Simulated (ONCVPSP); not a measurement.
**Oxygen: generating and testing an ONCV potential**

Task: generate the file, and judge it by its errors in other configurations, its logarithmic derivatives, its ghosts and its cutoff.

The numbers are computed with ONCVPSP 4.0.1 (PBE, scalar-relativistic, spin-unpolarised reference atom).

**1. The design**

Typed settings, in words:

| Property | Result |
| --- | --- |
| element | oxygen (O, Z = 8) |
| type | optimised norm-conserving Vanderbilt (ONCV) |
| frozen core | [He] |
| valence charge | 6 |
| reference configuration | 2s2 2p4 |
| partial waves | 2s: rc 0.95 bohr, ncon 4, nbas 9, qcut 6.7 1/bohr, 2 projectors, debl 0.3 Ha; 2p: rc 1.50 bohr, ncon 4, nbas 7, qcut 11.6 1/bohr, 2 projectors, debl 1.9 Ha; d scattering state at 0.02 Ha: rc 1.35 bohr, ncon 5, nbas 9, qcut 6.7 1/bohr, 2 projectors, debl 3.6 Ha |
| local potential | polynomial inside 0.65 bohr (lpopt 5, dvloc0 -1 Ha) |
| core correction | Teter function fitted to the true core (icmod 2), fcfact 0.6 |

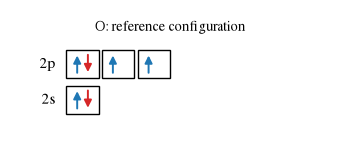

The outer shells as boxes. The arrows follow Hund's rule for the drawing; the calculation itself is spin-unpolarised.

The nodes and maxima of the atom's own shells, from an earlier all-electron run, set the scale for the radii.

All-electron outer shells of the reference configuration (PBE, scalar-relativistic, ld1.x):

```
shell  level (eV)  outermost node (bohr)  outermost maximum (bohr)
   1s     -514.70                      –                      0.13
   2s      -23.96                   0.28                      0.87
   2p       -9.03                      –                      0.82
```

**2. Generating the potential**

File O.dat:

```
# ATOM AND REFERENCE CONFIGURATION
# atsym  z   nc   nv     iexc    psfile
  O 8.00    1    2        4      upf
#
#   n    l    f
    1    0    2.00
    2    0    2.00
    2    1    4.00
#
# PSEUDOPOTENTIAL AND OPTIMIZATION
# lmax
    2
#
#   l,   rc,      ep,       ncon, nbas, qcut
    0    0.95    0.00    4    9    6.70
    1    1.50    0.00    4    7   11.60
    2    1.35    0.02    5    9    6.70
#
# LOCAL POTENTIAL
# lloc, lpopt,  rc(5),   dvloc0
    4    5    0.65   -1.00
#
# VANDERBILT-KLEINMAN-BYLANDER PROJECTORs
# l, nproj, debl
    0    2    0.30
    1    2    1.90
    2    2    3.60
#
# MODEL CORE CHARGE
# icmod, fcfact, rcfact
    2    0.60    1.20
#
# LOG DERIVATIVE ANALYSIS
# epsh1, epsh2, depsh
   -2.00    5.00    0.02
#
# OUTPUT GRID
# rlmax, drl
    6.00    0.01
#
# TEST CONFIGURATIONS
# ncnf
    4
# nvcnf
#   n    l    f
    2
    2    0    2.00
    2    1    3.00
#
    2
    2    0    2.00
    2    1    2.00
#
    2
    2    0    2.00
    2    1    1.00
#
    2
    2    0    1.00
    2    1    4.00
#
```

Command:

```
$ oncvpsp.x < O.dat > O.out
```

What the program wrote to O.out (without the consistency checks and plot data):

```text
ONCVPSP  (Optimized Norm-Conservinng Vanderbilt PSeudopotential)
scalar-relativistic version 4.0.1

#   n    l    f        energy (Ha)
    1    0    2.00    -1.8914769E+01
    2    0    2.00    -8.8057190E-01
    2    1    4.00    -3.3186936E-01

Reference configufation results
  iterations    20
  all-electron total energy (Ha)   -7.50018258D+01

Begin loop to  construct optimized pseudo wave functions
and semi-local pseudopoentials for all angular momenta

WARNING wellstate: negative energy specified for n= 3 l=  0
WARNING scattering state with energy  0.25000000
WARNING will be used for the first projector

   Wellstate for l =  0  n =  3
     eigenvalue =   0.2500
     asymptotic potential =   0.7500
     half-point radius =  4.8048

Calculating optimized projector #   1

 for l=   0

    Fraction of norm inside rc  0.411930
    Optimizing pswf for qcut=   6.70 a_B^-1,  ecut=  22.45 Ha
    Residual kinetic energy error=  4.41D-03 Ha

    Energy error per electron        Cutoff
         Ha          eV             Ha
         0.01000     0.27211       18.05
         0.00100     0.02721       86.59
         0.00010     0.00272      251.08
         0.00001     0.00027      292.74

Calculating optimized projector #   2

 for l=   0

    Fraction of norm inside rc  0.052508
    Optimizing pswf for qcut=   6.70 a_B^-1,  ecut=  22.45 Ha
    Residual kinetic energy error=  8.35D-04 Ha

    Energy error per electron        Cutoff
         Ha          eV             Ha
         0.01000     0.27211        4.55
         0.00100     0.02721       21.77
         0.00010     0.00272       62.78
         0.00001     0.00027      312.33

   Wellstate for l =  1  n =  4
     eigenvalue =   1.5681
     asymptotic potential =   2.0681
     half-point radius =  3.9756

Calculating optimized projector #   1

 for l=   1

    Fraction of norm inside rc  0.708742
    Optimizing pswf for qcut=  11.60 a_B^-1,  ecut=  67.24 Ha
    Residual kinetic energy error=  3.82D-09 Ha

    Energy error per electron        Cutoff
         Ha          eV             Ha
         0.01000     0.27211       26.56
         0.00100     0.02721       35.33
         0.00010     0.00272       42.68
         0.00001     0.00027       48.90

Calculating optimized projector #   2

 for l=   1

    Fraction of norm inside rc  0.092274
    Optimizing pswf for qcut=  11.60 a_B^-1,  ecut=  67.24 Ha
    Residual kinetic energy error=  3.87D-09 Ha

    Energy error per electron        Cutoff
         Ha          eV             Ha
         0.01000     0.27211       25.36
         0.00100     0.02721       35.55
         0.00010     0.00272       44.09
         0.00001     0.00027       51.19

   Wellstate for l =  2  n =  3
     eigenvalue =   0.0200
     asymptotic potential =   0.5200
     half-point radius = 88.4142

   Wellstate for l =  2  n =  5
     eigenvalue =   3.6200
     asymptotic potential =   4.1200
     half-point radius =  3.3836

Calculating optimized projector #   1

 for l=   2

    Fraction of norm inside rc  0.000000
    Optimizing pswf for qcut=   6.69 a_B^-1,  ecut=  22.38 Ha
    Residual kinetic energy error=  5.36D-04 Ha

    Energy error per electron        Cutoff
         Ha          eV             Ha
         0.01000     0.27211        0.00
         0.00100     0.02721        0.09

Calculating optimized projector #   2

 for l=   2

    Fraction of norm inside rc  0.132238
    Optimizing pswf for qcut=   6.69 a_B^-1,  ecut=  22.38 Ha
    Residual kinetic energy error=  6.94D-03 Ha

    Energy error per electron        Cutoff
         Ha          eV             Ha
         0.01000     0.27211       19.88
         0.00100     0.02721       70.08
         0.00010     0.00272      188.81
         0.00001     0.00027      211.75

Construct Vanderbilt / Kleinmman-Bylander projectors

B matrix Hermiticity error, ll=   0
   1   2    4.5976E-05

  Orthonormal projector coefficients  4.4949E+01  7.8036E+00

B matrix Hermiticity error, ll=   1
   1   2   -7.5740E-05

  Orthonormal projector coefficients -2.0670E+00 -1.7204E+00

B matrix Hermiticity error, ll=   2
   1   2   -1.2232E-07

  Orthonormal projector coefficients -2.2576E+03 -2.4729E+01

Model core correction analysis
  based on d2Exc/dn_idn_j

d2excae - all-electron derivatives

   -5.340139D-02   -4.550065D-02
   -4.550282D-02   -4.343596D-02

d2excps - pseudofunction derivatives with no core correction

   -5.241743D-02   -4.723475D-02
   -4.723644D-02   -4.534262D-02

rms 2nd derivative error    1.629116E-03

amplitude prefactor, scale prefactor
    9.6251    1.2209

d2excps - pseudofunction derivatives with core correction

   -5.113529D-02   -4.719258D-02
   -4.719368D-02   -4.555767D-02

rms 2nd derivative error    1.959492E-03

Pseudoatom total energy  -15.765961

Diagnostic tests using Vanderbilt-Kleinman-Bylander pseudopotentials
  1 or more projectors used as specified by nproj input data

   l    rcore       rmatch      e in        delta e   norm test  slope test

   0   0.9502639   0.9791160  -0.8805719  -0.0000172   1.0000490   1.0000972
   0   0.9502639   0.9791160   0.2500000   0.0000017   1.0001474   1.0001474

   1   1.5062212   1.5519534  -0.3318694  -0.0000027   1.0000347   1.0000440
   1   1.5062212   1.5519534   1.5681306   0.0000123   1.0001096   1.0001096

   2   1.3524621   1.3935258   0.0200000   0.0000132   1.0000255   1.0000255
   2   1.3524621   1.3935258   3.6200000   0.0000514   1.0001212   1.0001212

 Testing for bound ghosts
   n   l    E NL Schr. Eq   E Basis Diag.   E Cutoff

   1   0       -0.880589       -0.852612    384.55

   2   1       -0.331872       -0.328245     97.84

       2                    -2128.899527    240.15  WARNING - GHOST(-)

 Testing for highly-localized positive-energy ghosts
       l    <radius>/rc     E Basis Diag.   E Cutoff

       2        0.537702       48.382766    240.15  WARNING - GHOST(+)

       2        0.608726       97.360809    240.15  WARNING - GHOST(+)

Test configuration 0

   n   l     f        eae           eps        diff
   1   0  2.0000  -18.91476935
   2   0  2.0000   -0.88057190   -0.88058911   -1.72D-05
   2   1  4.0000   -0.33186936   -0.33187203   -2.67D-06

    Total energies and differences
      AE_ref= -7.50018258D+01  AE_tst= -7.50018258D+01  dif=  0.00D+00
      PS_ref= -1.57659611D+01  PS_tst= -1.57659611D+01  dif=  8.88D-15
      PSP excitation error= -8.88D-15

Test configuration 1

   n   l     f        eae           eps        diff
   1   0  2.0000  -19.60819054
   2   0  2.0000   -1.45761465   -1.45786198   -2.47D-04
   2   1  3.0000   -0.89851879   -0.89655719    1.96D-03

    Total energies and differences
      AE_ref= -7.50018258D+01  AE_tst= -7.43980121D+01  dif=  6.04D-01
      PS_ref= -1.57659611D+01  PS_tst= -1.51628064D+01  dif=  6.03D-01
      PSP excitation error=  6.59D-04

Test configuration 2

   n   l     f        eae           eps        diff
   1   0  2.0000  -20.49678569
   2   0  2.0000   -2.14418580   -2.14259927    1.59D-03
   2   1  2.0000   -1.58911092   -1.57959785    9.51D-03

    Total energies and differences
      AE_ref= -7.50018258D+01  AE_tst= -7.31637494D+01  dif=  1.84D+00
      PS_ref= -1.57659611D+01  PS_tst= -1.39335788D+01  dif=  1.83D+00
      PSP excitation error=  5.69D-03

Test configuration 3

   n   l     f        eae           eps        diff
   1   0  2.0000  -21.56493167
   2   0  2.0000   -2.92121457   -2.91280263    8.41D-03
   2   1  1.0000   -2.38713604   -2.35917310    2.80D-02

    Total energies and differences
      AE_ref= -7.50018258D+01  AE_tst= -7.11841145D+01  dif=  3.82D+00
      PS_ref= -1.57659611D+01  PS_tst= -1.19714410D+01  dif=  3.79D+00
      PSP excitation error=  2.32D-02

Test configuration 4

   n   l     f        eae           eps        diff
   1   0  2.0000  -19.61220693
   2   0  1.0000   -1.46270236   -1.46446357   -1.76D-03
   2   1  4.0000   -0.90252812   -0.90374082   -1.21D-03

    Total energies and differences
      AE_ref= -7.50018258D+01  AE_tst= -7.38383737D+01  dif=  1.16D+00
      PS_ref= -1.57659611D+01  PS_tst= -1.46017896D+01  dif=  1.16D+00
      PSP excitation error= -7.19D-04
```

Wall time 4 s (1 thread of AMD EPYC 7B13, shared host).

The projector energies used in the s channel were -0.881, 0.250 Ha; the program set a typed value aside.

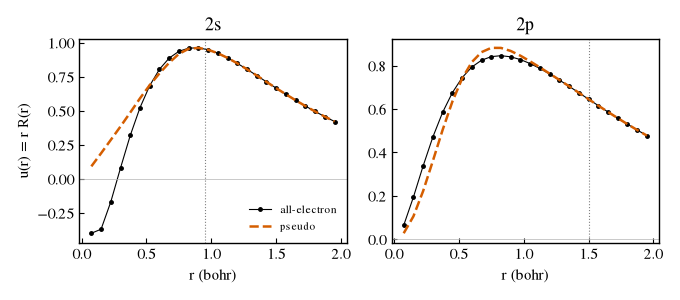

All-electron and pseudo partial waves (2s, 2p), with the matching radii dotted. The curves join 26 sampled radii.

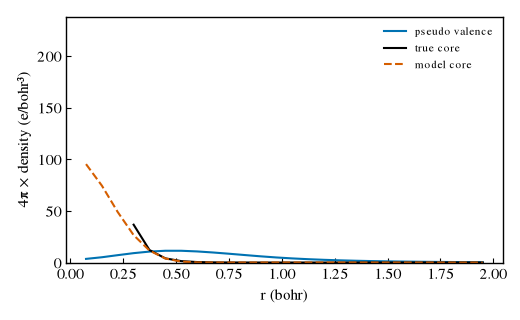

Valence density, true core and model core. The true core is left out near the nucleus, where the program caps it.

**3. The configuration tests of the same run**

The tests as a table, with energies relative to 2s2 2p4.

```csv
valence configuration,charge,ΔE all-electron (eV),error AE − PS (meV)
2s2 2p3,+1,16.431,+18
2s2 2p2,+2,50.016,+155
2s2 2p1,+3,103.885,+631
2s1 2p4,+1,31.659,-20
```

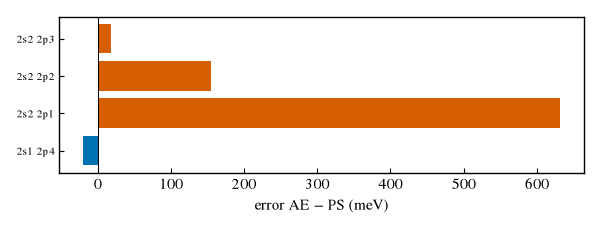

Error of the potential in each test configuration.

**4. Scattering by logarithmic derivatives**

Taken from the files of the generation run. The phase is arctan(r·R′/R) of the radial function R, unwrapped, with energies in Ha. A pole is an energy at which the radial function vanishes at the test radius. The pseudo phase is shifted by a multiple of π to meet the all-electron one at the reference energy. Levels narrower than the energy grid can be missing from the poles. The last column is the largest difference on the grid between −0.5 and +0.5 Ha.

| channel | radius (bohr) | reference (Ha) | poles AE | poles PS | window around the reference with phases within 0.05 rad (Ha) | largest difference near zero (rad) |
| --- | --- | --- | --- | --- | --- | --- |
| s | 0.96 | -0.88 | 4.29 | 4.29 | the whole range | 0.000 |
| p | 1.52 | -0.33 | 0.43 | 0.43 | the whole range | 0.000 |
| d | 1.37 | 0.02 | none | none | the whole range | 0.000 |

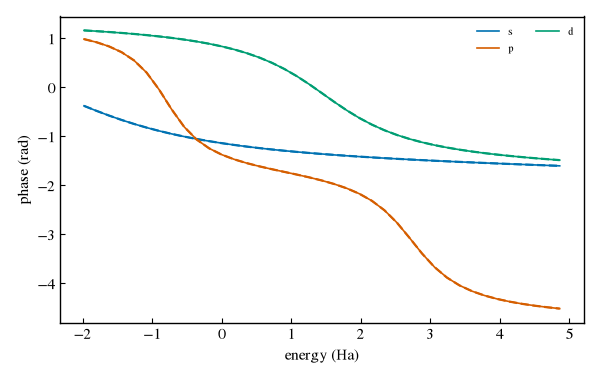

All-electron (solid) and pseudo (dashed) phases against energy.

**5. Plane-wave cutoff and ghosts**

From the same output: the cutoffs (Ha) at which the residual kinetic energy of the hardest occupied pseudo-wave falls to 1 and 0.1 mHa per electron are 87 Ha and 251 Ha.

The program's own ghost test: GHOST(-) flagged for d at -57930.3 eV; GHOST(+) flagged for d at 1316.6 eV, d at 2649.3 eV.

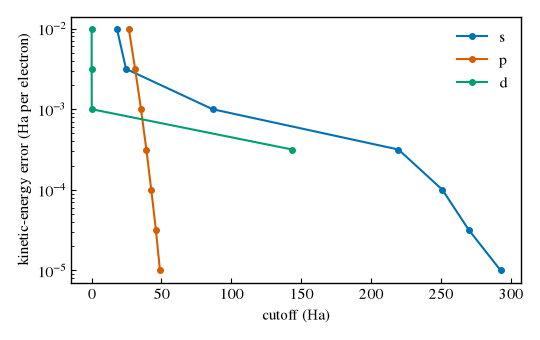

Convergence profile of the first projector's wave in each channel.

**6. What came out**

```
                                                quantity                       value
  cutoffs for 1 and 0.1 mHa per electron, occupied waves            87 Ha and 251 Ha
                                            bound ghosts           d at -57930.31 eV
                                          GHOST(+) flags  d at 1317 eV, d at 2649 eV
                            largest test error (AE − PS)       +631 meV, for 2s2 2p1
largest phase difference near zero energy, channels read                   0.000 rad
 rms error of d²Exc/dn², without and with the model core           1.63 and 1.96 mHa
                 projector energies reset by the program         s: -0.881, 0.250 Ha
```

A bound ghost (d) makes it unfit for use: electrons can fall into a state that the atom doesn't have. The worst unpolarised test, 2s2 2p1, is off by 631 meV on 103.9 eV; by total energies transferability rates as poor. That test lies far up in energy; among those under 40 eV, nearer to bonding, the largest error is 20 meV. By its cutoff, 87 Ha for the looser tolerance, it is very hard. The tighter tolerance needs 251 Ha, and converged work needs a cutoff nearer that. At the looser tolerance the 2s wave is the slowest; 2p needs 35 Ha. Near zero energy the phases of the channels with partial waves agree within 0.001 rad. The program also flags highly localised states, GHOST(+) (d). All of this concerns the isolated atom, not yet a solid.
